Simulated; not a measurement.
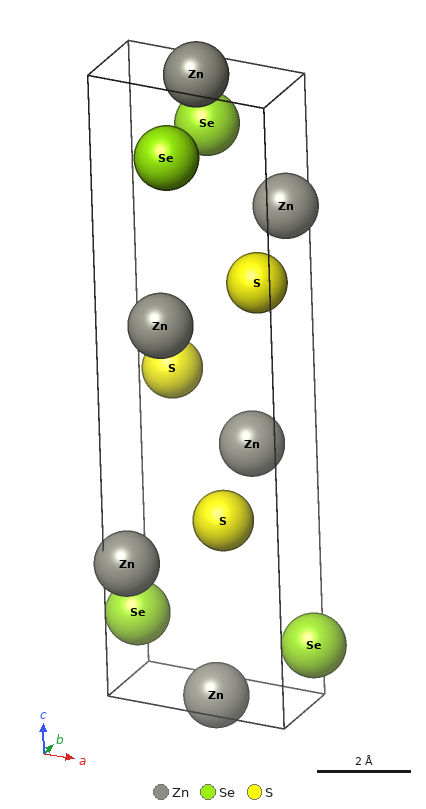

Figure: spheres-only view slightly off an axis. The cell (the run's own, in a reduced setting) is drawn as a box.

```
CELL_PARAMETERS angstrom
0.00000 -3.93195 0.00000
3.93195 0.00000 0.00000
-1.96597 1.96597 13.88756
ATOMIC_POSITIONS crystal
Zn 0.70224 0.70224 0.40448
Zn 0.29776 0.29776 0.59552
Zn 0.89348 0.89348 0.78695
Zn 0.50000 0.50000 0.00000
Zn 0.10652 0.10652 0.21305
Se 0.44678 0.94678 0.89356
Se 0.05322 0.55322 0.10644
S 0.25000 0.75000 0.50000
S 0.84562 0.34562 0.69124
S 0.65438 0.15438 0.30876
```

All computed values are from DFT PBE, scalar-relativistic, plane waves, PAW. Settings: a basis cut at 420 eV, k-points about 0.23 Å⁻¹ apart, Gaussian smearing of 0.02 eV, no spin polarisation.

Give the Bader charge of each element.

Zn +0.75 to +0.89 e; Se -0.75 e; S -0.89 e.

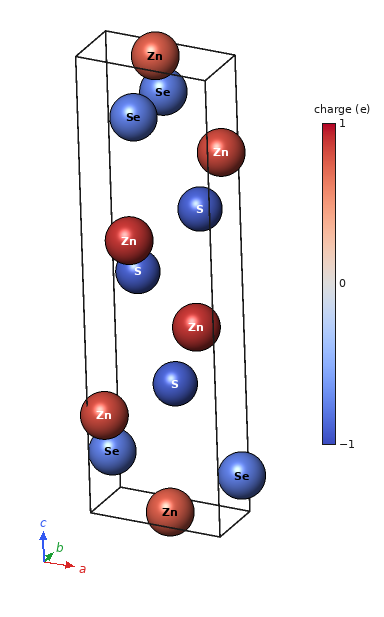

The atoms coloured by those charges.

The cell started as a structure type filled with these elements by a generator (whether the compound takes this form wasn't checked). Earlier steps of the study, as a rule a relaxation of our own, may have changed the cell and positions, so they can lie some per cent off the listed ones. It was run through an electronic-structure code as a DFT input.

Time and hardware: the PBE single point behind this (10 atoms in its input) took 2.1 min on 4 threads of Intel Xeon 6975P-C (Granite Rapids), with a peak memory of 3 GiB. Launch command: `dft run input.yaml --threads 4 --pin off --max-ram 8192MiB --backend cpu --events-out ev --progress --plain --runs-dir out`. The host was shared with other jobs. The program was a development build.
